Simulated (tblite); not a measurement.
**Run report: C3H11PSi2 (charge −1), geometry relaxation (part 2 of 4)**

C3H11PSi2, charge −1, multiplicity 2; GFN2-xTB geometry optimisation, gas phase (tblite 0.8.0). It belongs to a series of runs on one base structure; here: electron added.

Geometry of the input (Å):
```
C  -3.0578  -0.9886  0.2795
C  -1.9569  -0.1287  -0.3074
C  -0.5976  -0.7620  0.0408
Si 0.8028  0.2616  -0.6610
Si 2.7410  -0.4908  0.1343
P  0.5361  2.3225  0.0660
H  -2.7005  -2.0219  0.4239
H  -3.4264  -0.5888  1.2507
H  -1.9506  0.8556  0.2364
H  -0.5987  -1.7423  -0.4712
H  -0.4788  -0.9386  1.1247
H  0.7489  0.2378  -2.1372
H  2.9136  0.0995  1.4659
H  2.7965  -1.9452  0.2922
H  3.7993  -0.1128  -0.8060
H  1.2680  3.2487  -0.7860
H  -0.8457  2.7059  0.1434
```

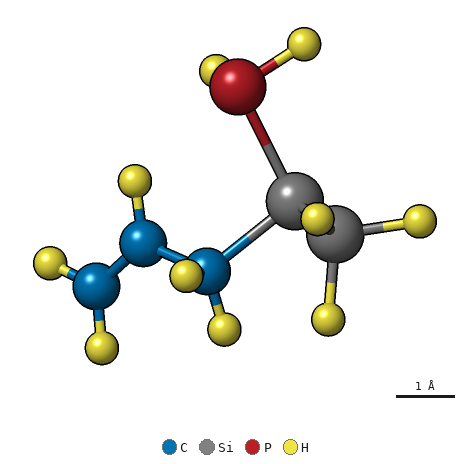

The geometry at step 50 of the log (ball-and-stick view, seen at a tilt).

**Trajectory as extended XYZ, continued**
```
17
Properties=species:S:1:pos:R:3:forces:R:3 step=29 energy=-492.41974
C    -2.8897   -0.9159    0.4405    0.1510   0.0300   0.0000
C    -1.8094   -0.1755    0.2447    0.0540  -0.1670  -0.1880
C    -0.4421   -0.7351    0.0650    0.1600   0.0570  -0.0810
Si    0.8598    0.4459   -0.8497   -0.0290  -0.2800  -0.0040
Si    2.7733   -0.5978    0.2035   -0.2820   0.0620  -0.2590
P     0.4175    2.4130    0.2605   -0.2390  -0.0480   0.0580
H    -2.7987   -1.9913    0.5047   -0.1090  -0.0090  -0.0300
H    -3.8808   -0.5114    0.5661   -0.0540   0.0610   0.0040
H    -1.8780    0.9072    0.1729   -0.1180  -0.1190   0.1600
H    -0.5000   -1.6714   -0.5094   -0.0310   0.0290   0.1230
H    -0.0495   -1.0201    1.0509    0.0040   0.0860   0.0160
H    -0.0361    0.3913   -2.1414   -0.0630   0.2500   0.0400
H     3.2103   -0.0614    1.4840    0.2250   0.1190   0.2670
H     3.0217   -2.0500    0.4297   -0.0790   0.0360  -0.0030
H     3.9101   -0.3302   -0.7127    0.0390   0.0270   0.0110
H     0.9420    3.2567   -0.6954    0.1050  -0.0780  -0.1040
H    -0.8575    2.6580   -0.2248    0.2660  -0.0560  -0.0100
17
Properties=species:S:1:pos:R:3:forces:R:3 step=32 energy=-492.49065
C    -2.8902   -0.9110    0.4135    0.1560  -0.1110  -0.0380
C    -1.7891   -0.2024    0.2351    0.1370  -0.0080  -0.0620
C    -0.4213   -0.7529    0.0749    0.0120  -0.0550  -0.0850
Si    0.8079    0.4427   -0.8659    0.0770  -0.3040   0.0410
Si    2.7767   -0.5810    0.2378   -0.0870   0.2010  -0.0210
P     0.3800    2.4015    0.2723    0.2400  -0.2210  -0.0700
H    -2.8074   -1.9849    0.4196   -0.3080  -0.1570   0.0910
H    -3.8562   -0.4591    0.5700   -0.0770  -0.1060  -0.0770
H    -1.8686    0.8746    0.1817    0.0300   0.1270   0.2060
H    -0.4607   -1.7277   -0.4280   -0.0470   0.0430  -0.0510
H     0.0062   -0.9778    1.0618   -0.0970   0.1710   0.0770
H    -0.1850    0.5436   -2.1119   -0.0170   0.1690   0.1200
H     3.2851   -0.0215    1.5216    0.0970  -0.2090  -0.1790
H     2.9818   -2.0634    0.4172   -0.1250   0.3230   0.0750
H     3.8925   -0.3453   -0.7185    0.0220   0.0560   0.0770
H     0.9870    3.1832   -0.6878    0.0040  -0.0200   0.0300
H    -0.8459    2.5935   -0.3045   -0.0180   0.1010  -0.1330
17
Properties=species:S:1:pos:R:3:forces:R:3 step=35 energy=-492.57203
C    -2.8746   -0.9234    0.3953   -0.3250  -0.1060  -0.0700
C    -1.7670   -0.2263    0.1943   -0.3160   0.1320   0.4620
C    -0.4039   -0.7705    0.0690   -0.2440  -0.1060   0.1840
Si    0.8027    0.3782   -0.8785    0.1340   0.3490  -0.1610
Si    2.7449   -0.5248    0.2382    0.2920   0.1770   0.1810
P     0.3896    2.3519    0.2618    0.1680  -0.1930  -0.2010
H    -2.8683   -2.0030    0.3817   -0.0560  -0.0550   0.0180
H    -3.8394   -0.4518    0.5734    0.2150  -0.1330  -0.1450
H    -1.8672    0.8534    0.2368    0.1960   0.0350   0.0070
H    -0.4534   -1.7577   -0.3839    0.0690  -0.2600  -0.0840
H     0.0088   -0.9177    1.0810   -0.1220   0.0450  -0.0930
H    -0.2504    0.6697   -2.0672    0.0290  -0.0440   0.0510
H     3.3525   -0.0264    1.5241    0.0200  -0.2030  -0.2490
H     2.9247   -2.0058    0.4186   -0.1900   0.2110   0.0320
H     3.8850   -0.3348   -0.7080   -0.0210   0.1140   0.0450
H     1.0226    3.1255   -0.6833    0.1050  -0.0060   0.0360
H    -0.8135    2.5753   -0.3642    0.0440   0.0440  -0.0130
17
Properties=species:S:1:pos:R:3:forces:R:3 step=38 energy=-492.64128
C    -2.9074   -0.9578    0.3937   -0.0450   0.0730   0.0100
C    -1.7989   -0.2466    0.2323   -0.0310  -0.1640   0.0310
C    -0.4324   -0.7776    0.0579    0.0220   0.0280  -0.0310
Si    0.8122    0.3712   -0.9004   -0.1940   0.0080  -0.0390
Si    2.7548   -0.4656    0.2574    0.0040   0.0340  -0.1780
P     0.4301    2.3071    0.2422   -0.0580   0.0670  -0.0370
H    -2.9404   -2.0375    0.3965    0.1340   0.0260  -0.0900
H    -3.8487   -0.4648    0.5672   -0.2070  -0.0090  -0.0350
H    -1.8892    0.8373    0.2783    0.1140  -0.0990   0.0480
H    -0.4497   -1.7805   -0.3863   -0.0430   0.0500   0.1560
H     0.0155   -0.8626    1.0564   -0.0790  -0.1550   0.0290
H    -0.2153    0.7300   -2.0713   -0.0210  -0.1210  -0.0310
H     3.4079   -0.0381    1.5097    0.1760  -0.0180   0.1960
H     2.8649   -1.9447    0.4100   -0.1740   0.0470   0.0230
H     3.8901   -0.2979   -0.6863    0.0790   0.1390  -0.0630
H     1.0807    3.0546   -0.7028    0.1370   0.1070  -0.0310
H    -0.7812    2.5853   -0.3655    0.1870  -0.0120   0.0410
17
Properties=species:S:1:pos:R:3:forces:R:3 step=41 energy=-492.68381
C    -2.9310   -0.9638    0.3867    0.0770  -0.0220  -0.0190
C    -1.8085   -0.2720    0.2601    0.0960   0.1280  -0.2120
C    -0.4424   -0.7901    0.0645    0.0140  -0.0400   0.0270
Si    0.7830    0.3686   -0.9264   -0.0450  -0.1960   0.1590
Si    2.7657   -0.4206    0.2477    0.0240   0.1150   0.0930
P     0.4460    2.2900    0.2238    0.2410   0.1670   0.1480
H    -2.9499   -2.0421    0.3610    0.0150  -0.0400  -0.0650
H    -3.8739   -0.4730    0.5497   -0.1850   0.0070  -0.0040
H    -1.8543    0.8132    0.3071   -0.0850  -0.0150   0.1380
H    -0.4471   -1.8036   -0.3448   -0.0630  -0.0390  -0.0090
H    -0.0005   -0.8604    1.0608    0.1260  -0.0660   0.1470
H    -0.2510    0.7590   -2.0559   -0.0800  -0.1800  -0.1030
H     3.4706   -0.0591    1.5243    0.0020  -0.0440  -0.0740
H     2.7944   -1.8981    0.4156   -0.1240  -0.0030  -0.0640
H     3.9026   -0.2597   -0.6917    0.0680   0.0840  -0.0680
H     1.1269    3.0440   -0.7014    0.0680   0.0230   0.0220
H    -0.7377    2.5797   -0.3920   -0.1500   0.1180  -0.1170
17
Properties=species:S:1:pos:R:3:forces:R:3 step=44 energy=-492.72033
C    -2.9421   -0.9681    0.3741   -0.0410   0.0350  -0.0250
C    -1.8162   -0.2763    0.2476   -0.0440   0.0380   0.1440
C    -0.4506   -0.8044    0.0780   -0.0220  -0.0890   0.1490
Si    0.7673    0.3433   -0.9176    0.1500   0.0300   0.1380
Si    2.7772   -0.3753    0.2364   -0.0150  -0.0140   0.1180
P     0.4846    2.3018    0.2147   -0.1100   0.0830  -0.0290
H    -2.9405   -2.0502    0.3399   -0.0650   0.0760  -0.1070
H    -3.9047   -0.4892    0.5370    0.2110  -0.1330  -0.0610
H    -1.8401    0.8014    0.3562   -0.1470   0.1160  -0.0010
H    -0.4665   -1.8185   -0.3252   -0.0080  -0.0740  -0.0680
H    -0.0267   -0.8853    1.0866    0.1050   0.0140  -0.0150
H    -0.2555    0.7140   -2.0651   -0.0940  -0.1530  -0.0240
H     3.5041   -0.0895    1.5218    0.0350   0.0320  -0.0600
H     2.7219   -1.8545    0.4127   -0.0440   0.0170  -0.1610
H     3.9211   -0.2081   -0.7061   -0.0490   0.0110   0.0180
H     1.1726    3.0660   -0.7011    0.0410  -0.0680  -0.0190
H    -0.7130    2.6051   -0.4008    0.0980   0.0800   0.0030
17
Properties=species:S:1:pos:R:3:forces:R:3 step=47 energy=-492.74873
C    -2.9510   -0.9710    0.3662    0.1000  -0.0280  -0.0570
C    -1.8242   -0.2741    0.2738    0.0460  -0.0490   0.1090
C    -0.4601   -0.8209    0.1020    0.0300   0.1200   0.0000
Si    0.7694    0.3389   -0.8876   -0.0580   0.0850   0.0450
Si    2.7887   -0.3490    0.2503   -0.0860  -0.0490  -0.1270
P     0.5003    2.3298    0.2164   -0.1240  -0.0940  -0.1040
H    -2.9472   -2.0504    0.3145   -0.0210   0.0010  -0.1050
H    -3.9180   -0.5103    0.5083    0.0380   0.0230  -0.0120
H    -1.8645    0.8073    0.3891   -0.0040  -0.0560  -0.0100
H    -0.4800   -1.8335   -0.3229   -0.0370   0.1640   0.0750
H    -0.0091   -0.9033    1.0975   -0.0170  -0.0490   0.0170
H    -0.2755    0.6556   -2.0880    0.0510  -0.1090   0.1770
H     3.5417   -0.1021    1.5164    0.0900   0.0220   0.0780
H     2.6697   -1.8306    0.3816    0.0430   0.0370  -0.1200
H     3.9287   -0.1723   -0.7093   -0.1400  -0.0270   0.0850
H     1.2121    3.0601   -0.7089    0.0160  -0.0690  -0.0230
H    -0.6881    2.6379   -0.4105    0.0720   0.0760  -0.0270
17
Properties=species:S:1:pos:R:3:forces:R:3 step=50 energy=-492.77582
C    -2.9375   -0.9698    0.3438    0.0110  -0.0540  -0.0580
C    -1.8108   -0.2725    0.3075   -0.0160  -0.0060  -0.0200
C    -0.4527   -0.8237    0.1379    0.0670   0.0970   0.0210
Si    0.7602    0.3444   -0.8549   -0.1180  -0.0440  -0.1230
Si    2.7815   -0.3337    0.2510   -0.0080   0.0880   0.1300
P     0.4868    2.3393    0.2035    0.1100   0.0050   0.0810
H    -2.9453   -2.0412    0.2434    0.0670  -0.1700  -0.0490
H    -3.9064   -0.5231    0.4792   -0.1130   0.1650  -0.0100
H    -1.8658    0.8081    0.4120    0.0670  -0.0200   0.1170
H    -0.4920   -1.8310   -0.2936    0.0230   0.1190   0.0080
H     0.0033   -0.9305    1.1264   -0.0170   0.0010   0.0880
H    -0.3304    0.5980   -2.0546    0.1410  -0.0530   0.1820
H     3.5876   -0.1134    1.5180   -0.0880  -0.0630  -0.1100
H     2.6314   -1.8068    0.3345    0.0690  -0.0790  -0.0450
H     3.9057   -0.1555   -0.7059   -0.0100   0.0060  -0.0590
H     1.2379    3.0516   -0.7054    0.0270  -0.0950   0.0070
H    -0.6604    2.6718   -0.4539   -0.2120   0.1030  -0.1610
17
Properties=species:S:1:pos:R:3:forces:R:3 step=52 energy=-492.79667
C    -2.9266   -0.9749    0.3168   -0.0850   0.0270   0.0030
C    -1.8023   -0.2724    0.3250   -0.1150  -0.0130   0.0280
C    -0.4432   -0.8132    0.1691    0.0000  -0.0910   0.1010
Si    0.7458    0.3438   -0.8407    0.0180  -0.0530  -0.1180
Si    2.7710   -0.3189    0.2550    0.0240   0.0290   0.1520
P     0.4779    2.3455    0.1879   -0.0630   0.1230   0.0930
H    -2.9353   -2.0456    0.1930    0.0660  -0.0820  -0.0380
H    -3.8951   -0.5198    0.4538   -0.0540   0.0620  -0.0540
H    -1.8628    0.8030    0.4462    0.0340   0.0910   0.1510
H    -0.5028   -1.8092   -0.2736    0.1190  -0.0730  -0.0850
H     0.0035   -0.9543    1.1584   -0.0060   0.0990   0.0640
H    -0.3487    0.5408   -2.0077    0.1050   0.0180   0.0710
H     3.6113   -0.1280    1.5109   -0.1440  -0.0810  -0.1170
H     2.6118   -1.7947    0.2938    0.0750  -0.0650   0.0080
H     3.8832   -0.1412   -0.7066    0.0590   0.0450  -0.1370
H     1.2637    3.0411   -0.7027    0.0250  -0.0820  -0.0210
H    -0.6584    2.7101   -0.4895   -0.0580   0.0450  -0.1000
17
Properties=species:S:1:pos:R:3:forces:R:3 step=55 energy=-492.81530
C    -2.9282   -0.9788    0.2957    0.0050   0.0410   0.0180
C    -1.8044   -0.2746    0.3485    0.0010  -0.0190   0.0430
C    -0.4401   -0.8144    0.2009   -0.0610  -0.0310  -0.0280
Si    0.7356    0.3398   -0.8403    0.0120   0.0410   0.2100
Si    2.7686   -0.3068    0.2688    0.0160  -0.1170  -0.2350
P     0.4607    2.3630    0.1808   -0.1410   0.0240  -0.0840
H    -2.9250   -2.0542    0.1582   -0.0040   0.1570  -0.0360
H    -3.8943   -0.5088    0.4118   -0.0360  -0.0770  -0.0510
H    -1.8600    0.8025    0.4981    0.0080  -0.0740   0.1030
H    -0.4940   -1.8013   -0.2667    0.0990  -0.0650   0.0410
H     0.0090   -0.9585    1.1887   -0.0220   0.0810   0.0070
H    -0.3621    0.5089   -1.9682    0.0510   0.0530  -0.0440
H     3.6224   -0.1508    1.4964   -0.0470  -0.0370   0.0710
H     2.6058   -1.7910    0.2676    0.0780   0.0320   0.0390
H     3.8730   -0.1248   -0.7191   -0.0400   0.0450  -0.0250
H     1.2892    3.0197   -0.7030   -0.0360  -0.0530   0.0010
H    -0.6630    2.7422   -0.5291    0.1170  -0.0020  -0.0300
17
Properties=species:S:1:pos:R:3:forces:R:3 step=58 energy=-492.84936
C    -2.9258   -0.9680    0.2582    0.0590  -0.0280  -0.1160
C    -1.7993   -0.2845    0.4025    0.1520   0.0020   0.0060
C    -0.4373   -0.8372    0.2660    0.0500   0.1650  -0.0290
Si    0.7115    0.3410   -0.7945   -0.0990   0.0600   0.2680
Si    2.7651   -0.3029    0.2534    0.0350  -0.0200  -0.1430
P     0.3934    2.4036    0.1660    0.1620  -0.1200  -0.1570
H    -2.8974   -2.0285    0.0359   -0.1200   0.1340   0.0070
H    -3.8948   -0.4990    0.3293   -0.0660  -0.0820   0.0050
H    -1.8369    0.7876    0.6188    0.0090  -0.2390   0.0640
H    -0.4441   -1.8249   -0.2172   -0.0780   0.1380   0.2600
H     0.0087   -0.9441    1.2617   -0.0110  -0.0350  -0.1030
H    -0.4127    0.4832   -1.8859    0.0330   0.0500  -0.1300
H     3.6342   -0.2037    1.4822   -0.0240   0.0080   0.0010
H     2.6069   -1.7795    0.2226    0.0410  -0.0810   0.0020
H     3.8397   -0.0862   -0.7611   -0.0280   0.0450   0.0340
H     1.3171    2.9602   -0.6932   -0.0510   0.0170   0.1140
H    -0.6352    2.7948   -0.6557   -0.0650  -0.0150  -0.0840
17
Properties=species:S:1:pos:R:3:forces:R:3 step=61 energy=-492.87443
C    -2.9163   -0.9591    0.2073    0.0650   0.0970  -0.0620
C    -1.7885   -0.3013    0.4456   -0.1730  -0.0810   0.0590
C    -0.4292   -0.8398    0.3264    0.0120   0.0060   0.0940
Si    0.6789    0.3482   -0.7337    0.0460  -0.0290  -0.1440
Si    2.7643   -0.2945    0.2348   -0.0250  -0.0380   0.1480
P     0.3523    2.4276    0.1307    0.0390   0.0220  -0.0030
H    -2.8872   -1.9975   -0.0780   -0.0820  -0.0910  -0.0690
H    -3.8917   -0.4974    0.2588    0.0280  -0.0180   0.0280
H    -1.8252    0.7447    0.7377   -0.0390   0.0310   0.0710
H    -0.4195   -1.8291   -0.1392   -0.0710   0.0090   0.0820
H     0.0108   -0.9425    1.3194    0.0710   0.0190   0.0640
H    -0.4590    0.4582   -1.8282    0.0500   0.0340  -0.1110
H     3.6578   -0.2435    1.4699   -0.0820   0.0110  -0.1570
H     2.5935   -1.7703    0.1723    0.0630  -0.0570  -0.0110
H     3.8059   -0.0402   -0.7905    0.0630   0.0540  -0.0220
H     1.3542    2.9079   -0.6750    0.0040   0.1160   0.0510
H    -0.6081    2.8407   -0.7692    0.0310  -0.0870  -0.0160
17
Properties=species:S:1:pos:R:3:forces:R:3 step=64 energy=-492.89353
C    -2.9191   -0.9589    0.1723   -0.0200  -0.1060   0.0070
C    -1.7996   -0.3182    0.4807   -0.0160   0.0020   0.0790
C    -0.4326   -0.8358    0.3637   -0.0510  -0.0240   0.0350
Si    0.6700    0.3476   -0.7216    0.0140  -0.0740  -0.1180
Si    2.7629   -0.2928    0.2390   -0.0770  -0.0600  -0.2500
P     0.3479    2.4394    0.1120   -0.0760   0.0020   0.0050
H    -2.9091   -1.9962   -0.1338    0.0360   0.0680  -0.1010
H    -3.8924   -0.4972    0.2237   -0.0350   0.0440   0.0400
H    -1.8449    0.7106    0.8296   -0.0660   0.0380  -0.0070
H    -0.4190   -1.8318   -0.0821   -0.0280  -0.0360  -0.0230
H     0.0204   -0.9261    1.3506    0.0600   0.0800   0.1030
H    -0.4479    0.4635   -1.8393    0.0260  -0.0210  -0.0210
H     3.6595   -0.2610    1.4393    0.0900   0.0260   0.0990
H     2.5967   -1.7733    0.1465    0.0840   0.0150  -0.0150
H     3.8004    0.0037   -0.8039   -0.0880  -0.0080   0.1250
H     1.3842    2.8873   -0.6628    0.0300   0.1580  -0.0030
H    -0.5846    2.8510   -0.8251    0.1180  -0.1040   0.0470
17
Properties=species:S:1:pos:R:3:forces:R:3 step=67 energy=-492.91296
C    -2.9170   -0.9592    0.1493   -0.1460  -0.0050   0.0860
C    -1.8075   -0.3297    0.5111    0.1280   0.0760   0.0150
C    -0.4352   -0.8345    0.3994   -0.0200  -0.0060  -0.0460
Si    0.6657    0.3373   -0.7331   -0.0650  -0.0500   0.0610
Si    2.7464   -0.3150    0.2118    0.0520   0.0720   0.0280
P     0.3384    2.4430    0.1067    0.1400  -0.1610   0.0000
H    -2.9180   -1.9788   -0.2083    0.1000   0.0470  -0.0520
H    -3.8889   -0.4953    0.2294   -0.0270   0.0210  -0.0320
H    -1.8626    0.6939    0.8783   -0.0820  -0.0330   0.0280
H    -0.4280   -1.8422   -0.0227    0.0410  -0.0030  -0.0380
H     0.0305   -0.9014    1.3885   -0.0240   0.1260  -0.0750
H    -0.4342    0.4763   -1.8645   -0.0370  -0.0840   0.0620
H     3.6463   -0.2596    1.4213    0.0250   0.0130   0.0400
H     2.6332   -1.7943    0.1309    0.0340  -0.0510  -0.0740
H     3.7869    0.0281   -0.8019   -0.0320  -0.0170   0.0110
H     1.3867    2.9227   -0.6399    0.0220   0.0550   0.0620
H    -0.5497    2.8208   -0.8674   -0.1070   0.0020  -0.0760
```

Time and hardware: the GFN2-xTB geometry optimisation behind this (17 atoms in its input) took 1.3 s on one thread of Arm Neoverse V1, with a peak memory of 0.17 GiB. The host was shared with other jobs, which can slow a run.
